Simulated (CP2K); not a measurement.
# A workflow on CH5BCl2S (SMILES C[B-]([SH2+])(Cl)Cl), part 2 of 3

CP2K 2026.2. Earlier steps stand in the parts before.

### Step 3. The harmonic vibrations at PM3 (run 2)

The input, molecule.xyz:

```xyz
10

C      5.928327     6.082932     7.388011
B      7.207899     6.700615     6.674086
S      8.744045     6.127837     7.645735
Cl     7.343278     6.055762     5.067435
Cl     7.070031     8.435599     6.644372
H      6.046475     5.001926     7.477458
H      5.802157     6.538549     8.371011
H      5.059563     6.307103     6.767243
H      8.863895     7.035713     8.546293
H      9.703091     6.558920     6.905714
```

The input, mol.inp:

```
&GLOBAL
  PROJECT mol
  RUN_TYPE VIBRATIONAL_ANALYSIS
  PRINT_LEVEL LOW
&END GLOBAL

&FORCE_EVAL
  METHOD Quickstep
  &DFT
    # Quickstep
    &QS
      METHOD PM3
      EPS_DEFAULT 1.0E-10
      &SE
        &COULOMB
          CUTOFF [angstrom] 50
          RC_RANGE [angstrom] 0
        &END COULOMB
        &EXCHANGE
          CUTOFF [angstrom] 50
          RC_RANGE [angstrom] 0
        &END EXCHANGE
      &END SE
    &END QS
    # cluster boundary conditions
    &POISSON
      PERIODIC NONE
      POISSON_SOLVER ANALYTIC
    &END POISSON
    # SCF settings
    &SCF
      SCF_GUESS ATOMIC
      EPS_SCF 1.0E-08
      MAX_SCF 80
      ADDED_MOS 4
      &DIAGONALIZATION
        ALGORITHM STANDARD
      &END DIAGONALIZATION
      &MIXING
        METHOD DIRECT_P_MIXING
        ALPHA 0.4
      &END MIXING
    &END SCF
    &PRINT
      &MOMENTS
        PERIODIC F
        REFERENCE COM
        MAX_MOMENT 1
      &END MOMENTS
      &MULLIKEN OFF
      &END MULLIKEN
      &HIRSHFELD OFF
      &END HIRSHFELD
    &END PRINT
  &END DFT
  &SUBSYS
    &CELL
      ABC 14.6 13.4 13.5
      PERIODIC NONE
    &END CELL
    &TOPOLOGY
      COORD_FILE_NAME molecule.xyz
      COORD_FILE_FORMAT XYZ
      &CENTER_COORDINATES
      &END CENTER_COORDINATES
    &END TOPOLOGY
  &END SUBSYS
&END FORCE_EVAL

# normal modes by finite differences
&VIBRATIONAL_ANALYSIS
  DX 0.02
  INTENSITIES T
  NPROC_REP 1
  &PRINT
    &PROGRAM_RUN_INFO ON
    &END PROGRAM_RUN_INFO
  &END PRINT
&END VIBRATIONAL_ANALYSIS
```

Launch:

```sh
$ OMP_NUM_THREADS=1 cp2k.psmp -i mol.inp > mol.out 2>&1
```

The program printed, cut to the lines that bear on the results:

```text
CP2K| version string:                                       CP2K version 2026.2
[...]
 GLOBAL| Method name                                                        CP2K
[...]
 GLOBAL| Run type                                           VIBRATIONAL_ANALYSIS
[...]
                             - Atoms:                                         10
[...]
                             - Spherical basis functions:                     25
[...]
  Dipole moment [Debye]
    X=    0.00850342 Y=    0.00492014 Z=   -0.00667102     Total=     0.01187512
 VIB|
[...]
 VIB|Frequency (cm^-1)  6.2613210531E+01    1.0895979466E+02    1.5426005322E+02
 VIB|IR int (KM/Mole)   1.9196771295E+01    2.2004129428E-01    2.2664539706E+00
[...]
 VIB|Frequency (cm^-1)  1.3835466365E+03    1.7643102077E+03    1.7945483945E+03
 VIB|IR int (KM/Mole)   1.5848864301E+00    5.6460081581E+01    5.6746833999E+01
[...]
 VIB|Frequency (cm^-1)  3.1297288806E+03    3.1337125964E+03    3.1931782822E+03
 VIB|IR int (KM/Mole)   3.7654365682E+00    4.1689339490E-01    4.5097805389E+00
[...]
```

Wall time 4.5 s (1 thread of Arm Neoverse N1, shared host); peak memory 0.14 GiB.

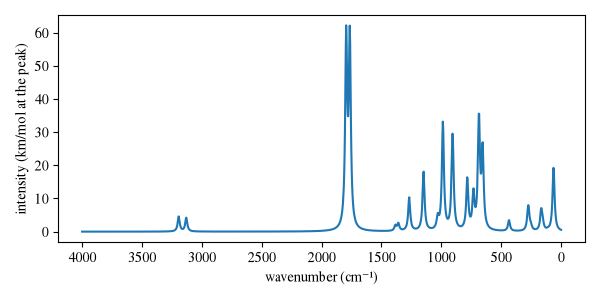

Harmonic infrared spectrum, unscaled, lines broadened by 10 cm⁻¹.

(Continued in part 3 of 3.)
